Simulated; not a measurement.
## HOF: frequency calculation

The run: frequency calculation of HOF (hypofluorous acid), SMILES OF. Method and program: wB97X/cc-pVTZ-DK, RKS, sfX2C.

The geometry was optimised with wB97X/cc-pVTZ-DK. Figures and captions count atoms from 1; the log counts them from 0 in places.

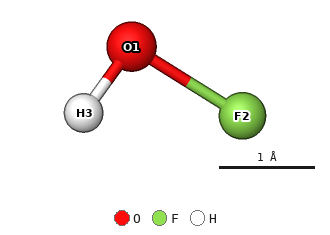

Figure 1. The structure as given in the input (ball-and-stick view, seen at a tilt; atoms are numbered from 1 in the order of the input). Bond lengths as drawn: F–O 1.41 Å and H–O 0.97 Å.

### Key numbers

- outcome: converged
- total energy: −175.703210 hartree
- basis functions: 74
- largest force: 0.002 eV/Å
- zero-point energy: 0.014342 hartree
- dipole moment: 1.95 D
- wavenumbers, lowest and highest: 1047 and 3807 cm⁻¹
- hardware: 1 thread of Arm Neoverse V1, 24 GiB of memory available, shared host
- wall time: 16 s
- peak memory: 0.11 GiB

### Input file
```yaml
crystal:
  periodic: [false, false, false]
  atoms:
    - {symbol: O, position_ang: [0.430331, -0.211926, 0.216010]}
    - {symbol: F, position_ang: [-0.222380, 1.014820, -0.011220]}
    - {symbol: H, position_ang: [-0.207961, -0.802895, -0.204791]}
basis:
  gaussian: {orbitals: cc-pVTZ-DK}
hamiltonian: {xc: {name: wB97X}}
phonons: {}
```

Run as:
```bash
dft run run.yaml --threads 1 --pin off --max-ram 3480MiB --events-out events.jsonl --progress --plain --runs-dir runs
```

### What the program printed
```
Functional definition: wB97X
  name "wB97X"
  parameter omega = 0.3/bohr
  parameter cx = 0.157706
  parameter cx1 = 0.726479
  parameter cx2 = 1.04760
  parameter cx3 = -5.70635
  parameter cx4 = 13.2794
  parameter css1 = -4.33879
  parameter css2 = 18.2308
  parameter css3 = -31.7430
  parameter css4 = 17.2901
  parameter cos1 = 2.37031
  parameter cos2 = -11.3995
  parameter cos3 = 6.58405
  parameter cos4 = -3.78132
  exchange = spin_sum(e_x_unif_sr(omega)*poly(b97_u_x, 1 - cx, cx1, cx2, cx3, cx4)) + cx*exact_x_sr(omega)
      + exact_x_lr(omega)
  correlation = spin_sum(e_c_pw_same_spin*poly(b97_u_same, 1, css1, css2, css3, css4))
      + integral(e_c_pw_opposite_spin*poly(b97_u_opposite, 1, cos1, cos2, cos3, cos4))
373 factors; their error is unknown
75 factors; integrals over basis functions are off by at most 1.2e-5 eV
mean field evaluation 1: about -4780.2459 eV, gradient 2.5e1 eV
mean field evaluation 2: about -4780.7841 eV, gradient 1.6e1 eV
mean field evaluation 4: about -4781.1340 eV, gradient 1.3e0 eV
mean field evaluation 8: about -4781.1279 eV, gradient 2.8e-2 eV
mean field evaluation 16: about -4781.1279 eV, gradient 8.6e-6 eV
mean field -4781.12792062 eV, -175.7032103179 hartree, gradient 8.6e-6 eV, S^2 0.000000; 0 other end points of the search recorded, 0 dependent functions left out
the calculation of the forces begins
reference -4781.12790928 eV, -175.7032099011 hartree; 9, 9 occupied and 65, 65 virtual orbitals, 373 factors
these checks for a lower state are left out or cut short: stability, starts, cluster_reference, orbital_swaps, neighbouring_geometries, increment
373 factors; their error is unknown
75 factors; integrals over basis functions are off by at most 1.2e-5 eV
mean field -4781.12778311 eV, -175.7032052646 hartree, gradient 4.4e-6 eV, S^2 0.000000; 0 other end points of the search recorded, 0 dependent functions left out
the calculation of the forces begins
reference -4781.12777176 eV, -175.7032048474 hartree; 9, 9 occupied and 65, 65 virtual orbitals, 373 factors
these checks for a lower state are left out or cut short: stability, starts, cluster_reference, orbital_swaps, neighbouring_geometries, increment
373 factors; their error is unknown
75 factors; integrals over basis functions are off by at most 1.2e-5 eV
mean field evaluation 32: about -4781.1278 eV, gradient 4.4e-6 eV
mean field -4781.12777214 eV, -175.7032048612 hartree, gradient 4.4e-6 eV, S^2 0.000000; 0 other end points of the search recorded, 0 dependent functions left out
the calculation of the forces begins
reference -4781.12776081 eV, -175.7032044448 hartree; 9, 9 occupied and 65, 65 virtual orbitals, 373 factors
these checks for a lower state are left out or cut short: stability, starts, cluster_reference, orbital_swaps, neighbouring_geometries, increment
373 factors; their error is unknown
75 factors; integrals over basis functions are off by at most 1.2e-5 eV
mean field -4781.12784802 eV, -175.7032076499 hartree, gradient 4.4e-6 eV, S^2 0.000000; 0 other end points of the search recorded, 0 dependent functions left out
the calculation of the forces begins
reference -4781.12783669 eV, -175.7032072334 hartree; 9, 9 occupied and 65, 65 virtual orbitals, 373 factors
these checks for a lower state are left out or cut short: stability, starts, cluster_reference, orbital_swaps, neighbouring_geometries, increment
373 factors; their error is unknown
75 factors; integrals over basis functions are off by at most 1.2e-5 eV
mean field -4781.12784772 eV, -175.7032076389 hartree, gradient 4.4e-6 eV, S^2 0.000000; 0 other end points of the search recorded, 0 dependent functions left out
the calculation of the forces begins
reference -4781.12783637 eV, -175.7032072217 hartree; 9, 9 occupied and 65, 65 virtual orbitals, 373 factors
these checks for a lower state are left out or cut short: stability, starts, cluster_reference, orbital_swaps, neighbouring_geometries, increment
373 factors; their error is unknown
75 factors; integrals over basis functions are off by at most 1.2e-5 eV
mean field -4781.12789095 eV, -175.7032092275 hartree, gradient 4.4e-6 eV, S^2 0.000000; 0 other end points of the search recorded, 0 dependent functions left out
the calculation of the forces begins
reference -4781.12787961 eV, -175.7032088107 hartree; 9, 9 occupied and 65, 65 virtual orbitals, 373 factors
these checks for a lower state are left out or cut short: stability, starts, cluster_reference, orbital_swaps, neighbouring_geometries, increment
373 factors; their error is unknown
75 factors; integrals over basis functions are off by at most 1.2e-5 eV
mean field evaluation 64: about -4781.1279 eV, gradient 4.4e-6 eV
mean field -4781.12789430 eV, -175.7032093508 hartree, gradient 4.4e-6 eV, S^2 0.000000; 0 other end points of the search recorded, 0 dependent functions left out
the calculation of the forces begins
reference -4781.12788296 eV, -175.7032089340 hartree; 9, 9 occupied and 65, 65 virtual orbitals, 373 factors
these checks for a lower state are left out or cut short: stability, starts, cluster_reference, orbital_swaps, neighbouring_geometries, increment
373 factors; their error is unknown
75 factors; integrals over basis functions are off by at most 1.2e-5 eV
mean field -4781.12787125 eV, -175.7032085037 hartree, gradient 4.4e-6 eV, S^2 0.000000; 0 other end points of the search recorded, 0 dependent functions left out
the calculation of the forces begins
reference -4781.12785991 eV, -175.7032080868 hartree; 9, 9 occupied and 65, 65 virtual orbitals, 373 factors
these checks for a lower state are left out or cut short: stability, starts, cluster_reference, orbital_swaps, neighbouring_geometries, increment
373 factors; their error is unknown
75 factors; integrals over basis functions are off by at most 1.2e-5 eV
mean field -4781.12787128 eV, -175.7032085047 hartree, gradient 4.4e-6 eV, S^2 0.000000; 0 other end points of the search recorded, 0 dependent functions left out
the calculation of the forces begins
reference -4781.12785994 eV, -175.7032080879 hartree; 9, 9 occupied and 65, 65 virtual orbitals, 373 factors
these checks for a lower state are left out or cut short: stability, starts, cluster_reference, orbital_swaps, neighbouring_geometries, increment
373 factors; their error is unknown
75 factors; integrals over basis functions are off by at most 1.2e-5 eV
mean field -4781.12780970 eV, -175.7032062416 hartree, gradient 4.4e-6 eV, S^2 0.000000; 0 other end points of the search recorded, 0 dependent functions left out
the calculation of the forces begins
reference -4781.12779837 eV, -175.7032058253 hartree; 9, 9 occupied and 65, 65 virtual orbitals, 373 factors
these checks for a lower state are left out or cut short: stability, starts, cluster_reference, orbital_swaps, neighbouring_geometries, increment
373 factors; their error is unknown
75 factors; integrals over basis functions are off by at most 1.2e-5 eV
mean field evaluation 96: about -4781.1278 eV, gradient 4.4e-6 eV
mean field -4781.12781722 eV, -175.7032065179 hartree, gradient 4.4e-6 eV, S^2 0.000000; 0 other end points of the search recorded, 0 dependent functions left out
the calculation of the forces begins
reference -4781.12780586 eV, -175.7032061006 hartree; 9, 9 occupied and 65, 65 virtual orbitals, 373 factors
these checks for a lower state are left out or cut short: stability, starts, cluster_reference, orbital_swaps, neighbouring_geometries, increment
373 factors; their error is unknown
75 factors; integrals over basis functions are off by at most 1.2e-5 eV
mean field -4781.12788417 eV, -175.7032089784 hartree, gradient 4.4e-6 eV, S^2 0.000000; 0 other end points of the search recorded, 0 dependent functions left out
the calculation of the forces begins
reference -4781.12787282 eV, -175.7032085613 hartree; 9, 9 occupied and 65, 65 virtual orbitals, 373 factors
these checks for a lower state are left out or cut short: stability, starts, cluster_reference, orbital_swaps, neighbouring_geometries, increment
373 factors; their error is unknown
75 factors; integrals over basis functions are off by at most 1.2e-5 eV
mean field -4781.12788446 eV, -175.7032089891 hartree, gradient 4.4e-6 eV, S^2 0.000000; 0 other end points of the search recorded, 0 dependent functions left out
the calculation of the forces begins
reference -4781.12787313 eV, -175.7032085725 hartree; 9, 9 occupied and 65, 65 virtual orbitals, 373 factors
Total energy: -4781.12790928 eV, -175.7032099011 hartree
Relativity: scalar
Atom 0 at     0.430331    -0.211926     0.216010 Å, force     0.001774    -0.000019     0.000986 eV/Å
Atom 1 at    -0.222380     1.014820    -0.011220 Å, force    -0.000584    -0.000036    -0.000329 eV/Å
Atom 2 at    -0.207961    -0.802895    -0.204791 Å, force    -0.001190     0.000055    -0.000656 eV/Å
Dipole moment:    -0.181029    -0.335312    -0.137945 e Å
Vibrations: 1046.53 1441.84 3807.25 cm⁻¹, zero-point energy 0.390279 eV
```

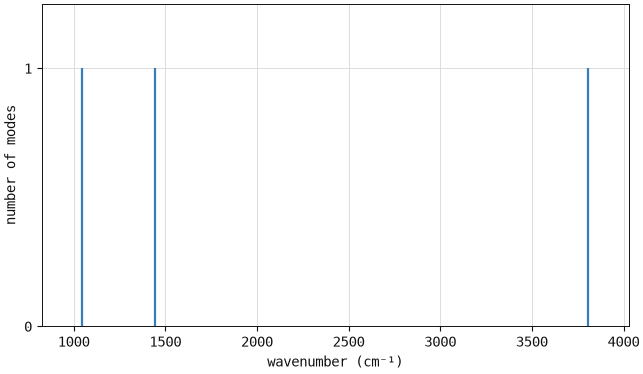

Figure 2. Harmonic vibrational wavenumbers from the force constants; neighbouring modes closer than 13 cm⁻¹ are counted in one stick. 3 modes from 1047 to 3807 cm⁻¹, none imaginary.

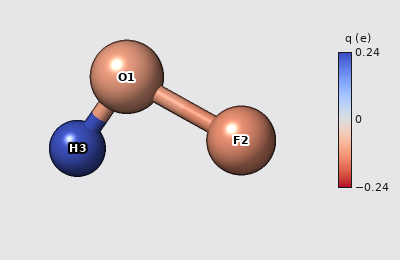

Figure 3. Mulliken charges, as the colour of each atom (ball-and-stick view, seen at a tilt; atoms are numbered from 1 in the order of the input). By element: O −0.11, F −0.12 and H +0.23 e.
